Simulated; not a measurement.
Run report: KNiAs3O9, single-point calculation

- system: KNiAs3O9 (R3, 14 atoms in the cell)
- method: DFT with r2SCAN, PAW plane waves, no spin polarisation

The structure is a generated one, with these elements put on the sites of a known structure type; it need not be a known phase. Figures and captions count atoms from 1; the log counts them from 0 in places.

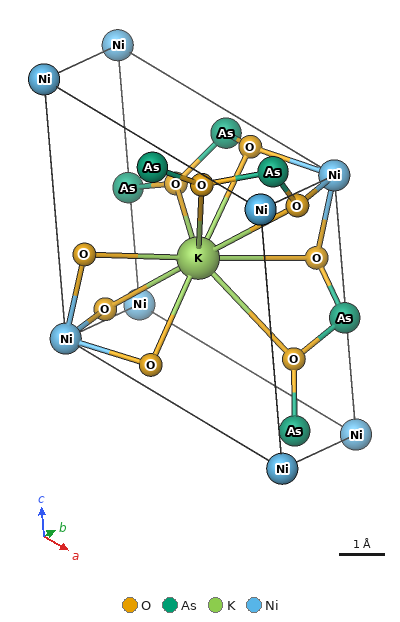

**Figure 1.** The input geometry (ball-and-stick view of the cell of the calculation, seen slightly off an axis).

Key numbers:

- outcome: converged
- space group (tolerance 0.01 Å): R3 (146)
- electrons treated: 126
- free energy: −27087.7977 eV
- Fermi energy: 6.136 eV
- pressure: 35.47 GPa
- largest force (length of the vector): 10.294 eV/Å
- hardware: 1 thread of an Arm (aarch64) CPU, shared host
- wall time: 6.7 min
- peak memory: 1.3 GiB

The run has no spin polarisation, so a magnetic state may lie lower. The cell is under a pressure of 35 GPa at this level, so it is not at its equilibrium volume.

The input:
```yaml
crystal:
  lattice:
    - [5.094718, 2.941436, 2.346897]
    - [-5.094718, 2.941436, 2.346897]
    - [0.0, -5.882873, 2.346897]
  atoms:
    - { symbol: O, position: [0.6401, 0.9022, 0.9425] }
    - { symbol: O, position: [0.9425, 0.6401, 0.9022] }
    - { symbol: O, position: [0.9022, 0.9425, 0.6401] }
    - { symbol: As, position: [0.4795, 0.0311, 0.8974] }
    - { symbol: As, position: [0.8974, 0.4795, 0.0311] }
    - { symbol: As, position: [0.0311, 0.8974, 0.4795] }
    - { symbol: O, position: [0.2751, 0.8695, 0.6217] }
    - { symbol: O, position: [0.6217, 0.2751, 0.8695] }
    - { symbol: O, position: [0.8695, 0.6217, 0.2751] }
    - { symbol: K, position: [0.4933, 0.4933, 0.4933] }
    - { symbol: O, position: [0.3653, 0.0995, 0.0686] }
    - { symbol: O, position: [0.0686, 0.3653, 0.0995] }
    - { symbol: O, position: [0.0995, 0.0686, 0.3653] }
    - { symbol: Ni, position: [0.0, 0.0, 0.0] }
  symmetry: { tolerance: 0.0003 }
kpoints:
  mp_grid: { grid: [5, 5, 5], shift: [0, 0, 0] }
  band_path:
    path:
      - [0.0, 0.0, 0.0]
      - [0.5, 0.0, 0.0]
      - [0.5, -0.5, 0.5]
      - [0.27276727, -0.72723273, 0.27276727]
      - [0.27276727, 0.27276727, 0.27276727]
      - [0.0, 0.0, 0.0]
      - [0.5, -0.5, 0.0]
    npoints: 10
magnetization:
  spin_polarized: false
scf:
  occupations: { method: fermi_dirac }
  lower_state_search: "off"
  max_iter: 200
hamiltonian:
  pseudopotentials: { kind: paw }
  xc: r2scan
basis:
  ecutwfc: 500
  fft_grid_basis: typed
output:
  forces: true
  stress: true
  eigenvalues: true
  bader: true
  populations: true
  elf: true
  write_potential: true
  volumetric_format: npy
  dos:
    e_range: [-12, 8]
    de: 0.05
    projected: { site_lists: { As: [As], K: [K], Ni: [Ni], O: [O] } }
checkpoint:
  read: saved_state
```

Log:
```
Engine: dft, aarch64-unknown-linux-gnu
Pseudopotentials: kind: paw
Pseudopotential: O, paw, valence charge 6, recommended cutoff 500 eV (meta_gga), O.paw
Pseudopotential: As, paw, valence charge 15, recommended cutoff 500 eV (meta_gga), As.paw
Pseudopotential: K, paw, valence charge 9, recommended cutoff 500 eV (meta_gga), K.paw
Pseudopotential: Ni, paw, valence charge 18, recommended cutoff 500 eV (meta_gga), Ni.paw
Functional definition: r2SCAN
  parameter k0 = 0.174
  parameter k1 = 0.065
  parameter a1 = 4.9479
  exchange = r2scan_x(k0 = k0, k1 = k1, a1 = a1)
  correlation = r2scan_c
Crystal: 14 atoms, lattice volume = 211.021 Å³
Basis set: ecut = 500 eV, 5403 PW (Γ), exchange–correlation on 192×192×192 points (64 copies of the dense FFT grid, shifted against one another)
Bands: 77, of which v1, the nominal top of the filled ones, is band 63 counted from 1 (62 counted from 0)
Symmetry: 3 space group operations
Space group: R3 (ITA 146), of the structure as read, at distance tolerance 1.8e-3 Å
k-points: 23 of 125 (time reversal used)
Non-local potential: O, projectors of the file, l = 0: 2, l = 1: 2, l = 2: 1
Non-local potential: As, projectors of the file, l = 0: 2, l = 1: 2, l = 2: 3, l = 3: 1
Non-local potential: K, projectors of the file, l = 0: 3, l = 1: 2, l = 2: 2
Non-local potential: Ni, projectors of the file, l = 0: 3, l = 1: 2, l = 2: 3, l = 3: 1
PAW form: soft (Blöchl's): semilocal exchange-correlation on the pseudo side does not see the compensation charge
PAW frozen core: O, regenerated for the run's functional (the file was generated under x = pbe(κ = 0.804, μ = 0.2195149727645171), c = pbe(β = 0.06672455060314922))
PAW frozen core: As, regenerated for the run's functional (the file was generated under x = pbe(κ = 0.804, μ = 0.2195149727645171), c = pbe(β = 0.06672455060314922))
PAW frozen core: K, regenerated for the run's functional (the file was generated under x = pbe(κ = 0.804, μ = 0.2195149727645171), c = pbe(β = 0.06672455060314922))
PAW frozen core: Ni, regenerated for the run's functional (the file was generated under x = pbe(κ = 0.804, μ = 0.2195149727645171), c = pbe(β = 0.06672455060314922))
PAW one-centre angular grid: O, 302 points (default); XC on 160 Gauss nodes
PAW one-centre angular grid: As, 590 points (default); XC on 160 Gauss nodes
PAW one-centre angular grid: K, 302 points (default); XC on 160 Gauss nodes
PAW one-centre angular grid: Ni, 590 points (default); XC on 160 Gauss nodes
Initial density: read from a saved state, or passed on in memory by an earlier SCF of this step, an earlier step, the calling program or the single point that the run made first
Initial wavefunctions: pseudopotential atomic-orbital guess
Functional: x = r2scan, c = r2scan; τ floored in thin density (d = 2e-4 eV/Å³)
iter 1 solved again at ethr=7.50e-7 eV; its pass at ethr=3.10e-3 eV (dr2=9.45e-4 eV) is discarded
SCF iter   1: F=-27087.796947 eV  HF=-27087.780121 eV  |F-HF|=1.68e-2  |Δ(HF+E_count)|=         —  Δρ=1.26e-3  dr2=9.19e-4  dr2_τ=8.50e-4  ethr=7.50e-7  ⟨swp⟩=3.1  Hψ=12799  notcnv=0
preconditioner: auto → LDOS  [metal: Δε(μ)=0.006 eV  Ē_g=16.362 eV  σ=0.100 eV  W_gap=0.01  n_scr=54 (ndim 8)  ℏωp=23.7 eV  f_vac=0.286  D(μ)=9.05/eV (n_scr^D=80)  β→1.0]
SCF iter   2: F=-27087.797608 eV  HF=-27087.797807 eV  |F-HF|=2.00e-4  |Δ(HF+E_count)|=   1.77e-2  Δρ=4.08e-4  dr2=2.75e-4  dr2_τ=4.30e-5  ethr=7.30e-7  ⟨swp⟩=2.0  Hψ=3634  notcnv=0
SCF iter   3: F=-27087.797732 eV  HF=-27087.797742 eV  |F-HF|=1.00e-5  |Δ(HF+E_count)|=   6.51e-5  Δρ=1.30e-4  dr2=2.19e-5  dr2_τ=4.47e-6  ethr=2.18e-7  ⟨swp⟩=2.0  Hψ=2783  notcnv=0
SCF iter   4: F=-27087.797649 eV  HF=-27087.797651 eV  |F-HF|=1.93e-6  |Δ(HF+E_count)|=   9.11e-5  Δρ=4.16e-5  dr2=2.55e-6  dr2_τ=1.88e-7  ethr=1.74e-8  ⟨swp⟩=2.0  Hψ=2560  notcnv=0
SCF iter   5: F=-27087.797651 eV  HF=-27087.797651 eV  |F-HF|=4.29e-7  |Δ(HF+E_count)|=   1.97e-7  Δρ=1.88e-5  dr2=5.72e-7  dr2_τ=3.68e-8  ethr=2.02e-9  ⟨swp⟩=2.0  Hψ=3243  notcnv=0
SCF iter   6: F=-27087.797651 eV  HF=-27087.797651 eV  |F-HF|=2.22e-7  |Δ(HF+E_count)|=   7.01e-8  Δρ=1.25e-5  dr2=2.26e-7  dr2_τ=5.04e-9  ethr=4.54e-10  ⟨swp⟩=2.0  Hψ=3243  notcnv=0
SCF iter   7: F=-27087.797651 eV  HF=-27087.797651 eV  |F-HF|=6.25e-8  |Δ(HF+E_count)|=   3.47e-8  Δρ=6.07e-6  dr2=7.08e-8  dr2_τ=1.39e-9  ethr=7.94e-11  ⟨swp⟩=10.7  Hψ=12730  notcnv=0
SCF 1 converged in 7 iterations: F = -27087.797651 eV  dr2 = 7.08e-8
  greatest PAW one-centre occupation: 1.002 electrons in one spin orbital (limit 2), on the Ni atom at site 13 (counted from 0), in its partial waves of l = 1
```

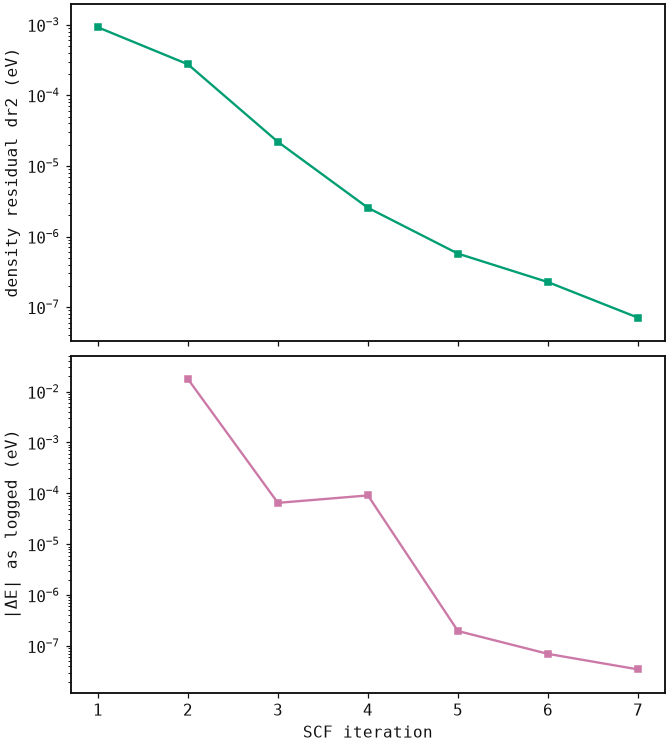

**Figure 2.** Convergence of the self-consistent field: density residual dr2 and size of the energy change against the SCF iteration. The residual falls at every step.

```
NSCF: frozen V_eff on 61 k-points
SCF converged after 7 iterations
Free energy (F): -27087.797651 eV
Harris-Foulkes:  -27087.797651 eV  (|F-HF|=6.25e-8)
Internal energy: -27087.540066 eV  (E = F + TS)
E sigma→0 (E₀):  -27087.668859 eV
Entropy (-TS):   -0.257585 eV (-18.399 meV/atom)
Fermi energy:    6.136061 eV
--- Per-component energies (eV) ---
  E_band       = -1916.521581
  E_kinetic    = 2476.927595
  E_local      = -20528.463387  (includes V_loc(G=0)·N_el)
  E_nonlocal   = -885.453907
  E_hartree    = 9376.666592
  E_xc         = -1096.806836
  E_vxc        = -1512.742251  (∫ρ·V_xc dr)
  E_paw        = -9455.751483  (= ΣΔE_a)
  E_vpaw       = -317.002131  (= ΣTr[D̂ρ^β])
  E_aug_tail   = 0.009374  (compensation charges beyond the density's cutoff)
  E_vtau       = 96.853665  (kinetic-family band-sum trace: ∫τ·v_τ [+ j·A + Jᵃ·Aᵃ] dr)
  E_ewald      = -6969.512068
  E_core_change = -5.155945  (= ΣΔE_core)
  E_smearing   = -0.257585  (= −TS)
  E_closure    = 0.000000  (closes the sum)
  Σ components = -27087.797651   (vs F -27087.797651, Δ=0.00e0)
--- Forces (eV/Å), atoms counted from 1 ---
  atom   1  O     10.14466319    -1.11765750     1.34572321
  atom   2  O     -4.10441190     9.34436464     1.34572395
  atom   3  O     -6.04025130    -8.22670743     1.34572270
  atom   4  As    -1.44286788     2.25897817    -0.69903869
  atom   5  As    -1.23489850    -2.37904924    -0.69903901
  atom   6  As     2.67776637     0.12007123    -0.69903884
  atom   7  O      3.44544632     1.14220987    -2.41219482
  atom   8  O     -2.71190577     2.41273937    -2.41219473
  atom   9  O     -0.73354055    -3.55494872    -2.41219516
  atom  10  K      0.00000000     0.00000001    -0.07426776
  atom  11  O     -6.05050562    -7.39578568     1.73511156
  atom  12  O      9.43019098    -1.54199892     1.73511198
  atom  13  O     -3.37968536     8.93778423     1.73511272
  atom  14  Ni    -0.00000000    -0.00000001     0.16549795
  max |Σ_I F_I| component: 3.51e-5 eV/Å
--- Stress (GPa, compression-positive) ---
       40.781727      -0.000010      -0.000000
        0.000010      40.781727       0.000001
        0.000000       0.000001      24.847057
  P = ⅓ Tr σ = 35.4702 GPa (354.702 kbar)
--- Band table (eV; the first three rows and the last of 23) ---
  k-point 0: bands = ["-100.8289", "-59.7708", "-59.7666", "-59.7666", "-32.9576", "-32.9576", "-32.9536", "-32.9086", "-32.9086", "-32.8981", "-32.8735", "-32.8735", "-32.8300", "-32.6530", "-32.6530", "-32.6433", "-32.6192", "-32.6063", "-32.6063", "-24.7032", "-20.0943", "-18.3981", "-18.3981", "-16.1223", "-16.1223", "-15.7916", "-15.2422", "-15.2422", "-15.2034", "-7.4997", "-7.4997", "-7.3810", "-6.9924", "-6.9924", "-4.3186", "-3.7481", "-2.5938", "-2.5938", "-1.5302", "-1.5302", "-0.9912", "-0.9912", "-0.9652", "-0.4800", "0.3716", "0.3716", "0.6819", "1.4002", "1.5566", "1.5566", "1.7678", "1.7678", "1.8270", "2.0442", "2.1978", "2.1978", "2.5387", "2.5387", "2.7720", "4.6061", "4.6692", "4.6692", "6.0575", "6.0575", "8.7330", "12.3939", "12.5701", "12.5701", "12.7877", "12.7877", "13.0869", "13.2912", "13.2912", "14.1342", "14.3637", "14.8420", "14.8420"]
  k-point 1: bands = ["-100.8289", "-59.7708", "-59.7666", "-59.7666", "-32.9575", "-32.9568", "-32.9540", "-32.9139", "-32.9044", "-32.8984", "-32.8810", "-32.8627", "-32.8326", "-32.6550", "-32.6504", "-32.6438", "-32.6185", "-32.6098", "-32.6035", "-24.7031", "-20.0162", "-18.9445", "-17.8308", "-16.4072", "-15.9349", "-15.7892", "-15.2574", "-15.2234", "-15.1975", "-7.6284", "-7.4988", "-7.4810", "-7.3862", "-6.2833", "-4.6352", "-3.3873", "-2.6573", "-2.4420", "-1.8401", "-1.4034", "-1.1034", "-0.9787", "-0.6703", "-0.4885", "0.1757", "0.5143", "0.6238", "1.3474", "1.4873", "1.5663", "1.7178", "1.7708", "1.8585", "2.0045", "2.0878", "2.2345", "2.4673", "2.5733", "2.7748", "4.6056", "4.6519", "4.6919", "6.0430", "6.0961", "9.1049", "12.0712", "12.2835", "12.3958", "12.8746", "13.0106", "13.1773", "13.3440", "13.4997", "13.8928", "14.4081", "14.6139", "14.9426"]
  k-point 2: bands = ["-100.8289", "-59.7708", "-59.7666", "-59.7666", "-32.9565", "-32.9557", "-32.9551", "-32.9179", "-32.9014", "-32.8995", "-32.8845", "-32.8506", "-32.8399", "-32.6561", "-32.6476", "-32.6453", "-32.6166", "-32.6135", "-32.6020", "-24.7029", "-19.7868", "-19.4198", "-17.3090", "-16.7671", "-15.8774", "-15.7551", "-15.2659", "-15.2057", "-15.1925", "-7.9712", "-7.5016", "-7.4892", "-7.4055", "-5.6378", "-5.0907", "-2.8957", "-2.6299", "-2.3822", "-2.1004", "-1.4110", "-1.1814", "-0.8762", "-0.5129", "-0.4273", "0.0370", "0.4290", "0.6058", "1.3144", "1.4907", "1.5112", "1.6196", "1.7022", "1.8199", "1.9819", "2.1462", "2.2068", "2.4303", "2.5359", "2.7579", "4.6016", "4.6429", "4.7000", "6.0577", "6.1212", "10.0275", "11.1596", "12.1986", "12.3953", "12.5924", "12.8771", "13.3549", "13.4810", "13.8636", "13.9488", "14.1858", "14.5741", "14.8791"]
  k-point 22: bands = ["-100.8289", "-59.7708", "-59.7666", "-59.7666", "-32.9564", "-32.9557", "-32.9550", "-32.9181", "-32.9013", "-32.8995", "-32.8846", "-32.8506", "-32.8399", "-32.6561", "-32.6476", "-32.6453", "-32.6165", "-32.6135", "-32.6020", "-24.7028", "-19.7735", "-19.4199", "-17.3216", "-16.7704", "-15.8320", "-15.7421", "-15.4749", "-15.1429", "-15.1306", "-7.9934", "-7.4897", "-7.4854", "-7.3643", "-5.5714", "-4.9466", "-2.8276", "-2.4958", "-2.2805", "-2.1397", "-1.4793", "-1.2583", "-1.1778", "-0.6519", "-0.3739", "-0.2251", "0.5144", "0.5835", "1.1308", "1.2284", "1.3110", "1.6770", "1.6799", "1.9774", "2.0104", "2.1666", "2.3898", "2.5079", "2.7170", "2.7932", "4.6101", "4.6239", "4.6555", "6.2258", "6.2553", "10.8318", "11.3136", "12.0283", "12.1010", "12.4239", "12.7167", "13.1290", "13.4815", "13.5751", "13.8583", "14.2616", "14.5664", "14.8024"]
--- Löwdin populations: 14 sites ---
  site symbol       q [e]
     0      O      6.8772
     1      O      6.8772
     2      O      6.8772
     3     As     12.7889
     4     As     12.7889
     5     As     12.7889
     6      O      6.8095
     7      O      6.8095
     8      O      6.8095
     9      K      8.1638
    10      O      6.8767
    11      O      6.8767
    12      O      6.8767
    13     Ni     16.8146
  spilling = 0.007656 (of n_electrons = 126.000000)
--- Bader charges: 14 sites ---
  site symbol  charge [e]  shift [e]
     0      O     -1.2754     0.0117
     1      O     -1.2754     0.0117
     2      O     -1.2754     0.0117
     3     As      3.1347     0.0376
     4     As      3.1348     0.0376
     5     As      3.1348     0.0376
     6      O     -1.3272     0.0157
     7      O     -1.3272     0.0157
     8      O     -1.3272     0.0157
     9      K      0.9060     0.0000
    10      O     -1.2723     0.0118
    11      O     -1.2723     0.0118
    12      O     -1.2723     0.0118
    13     Ni      1.3141     0.0048
  estimated error of the sums over rays = 3.8e-4 e
```

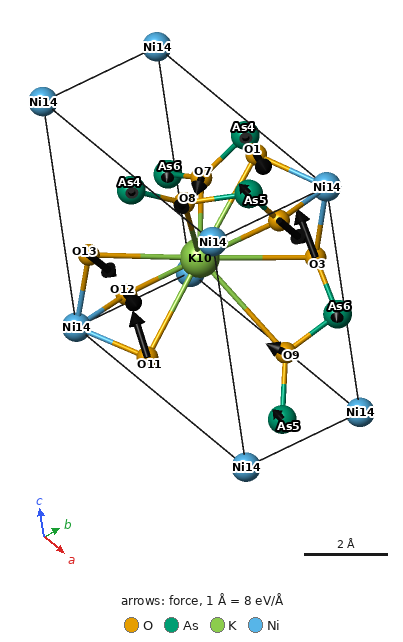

**Figure 3.** Forces on the atoms as black arrows (ball-and-stick view of the cell of the calculation, seen slightly off an axis; atoms are numbered from 1 in the order of the input); the smallest are left out. The largest act on O1, O2, O3 (10.29 eV/Å); O11, O12, O13 (9.71 eV/Å); O7, O8, O9 (4.36 eV/Å). The geometry is not a stationary point of this energy.

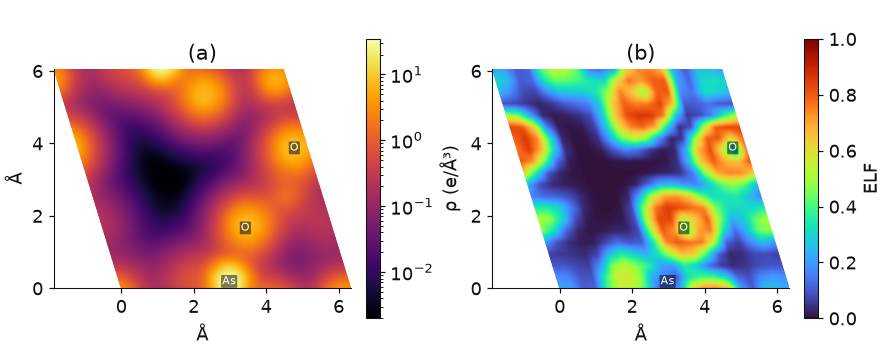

**Figure 4.** (a) valence pseudo-density; (b) electron localisation function on the plane of lattice vectors 1 and 2 of the input at fractional height 0.902 along vector 3, interpolated from points about 0.3 Å apart. The plane passes within 0.2 Å of O and As sites. The density dies away to nearly zero in parts of this plane. The fields are smooth PAW fields, not the true ones close to the nuclei.
